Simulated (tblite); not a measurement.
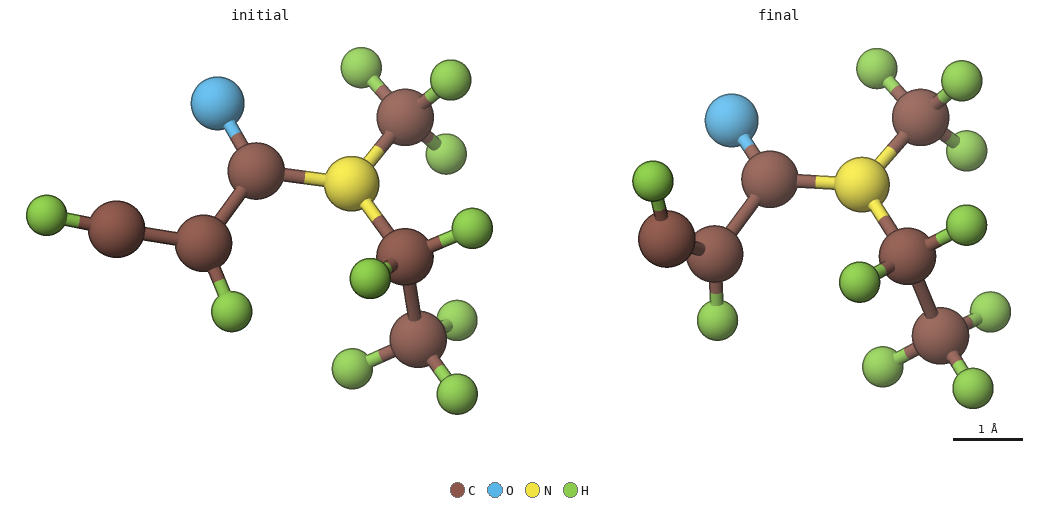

The structure of C$_{6}$H$_{10}$NO (multiplicity 2) before (left) and after (right) a relaxation, at one scale.

Style: ball-and-stick. Shown at a tilt.

Level of theory: GFN2-xTB geometry optimisation, gas phase in tblite. 

**What changed between the two?**

The largest move after the best rigid fit is that of an H atom, 1.58 Å. By element the largest moves are H 1.58 Å, C 0.64 Å, O 0.57 Å, N 0.14 Å. Among the contacts that change: C–C 1.480 → 1.533 Å, C–N 1.398 → 1.346 Å, C–C 1.318 → 1.287 Å, C–N 1.469 → 1.447 Å. Bond angles that change, for instance: C–C–H 177.7° → 136.1°, C–C–H 120.2° → 112.8°, C–C–H 118.7° → 123.4°. Among other motions, groups turn about C–C by about 60°. After 120 geometry steps the energy has fallen by 0.406 eV. Cost: 0.78 s on 1 thread of Intel(R) Xeon(R) Platinum 8488C, with other jobs on the host.
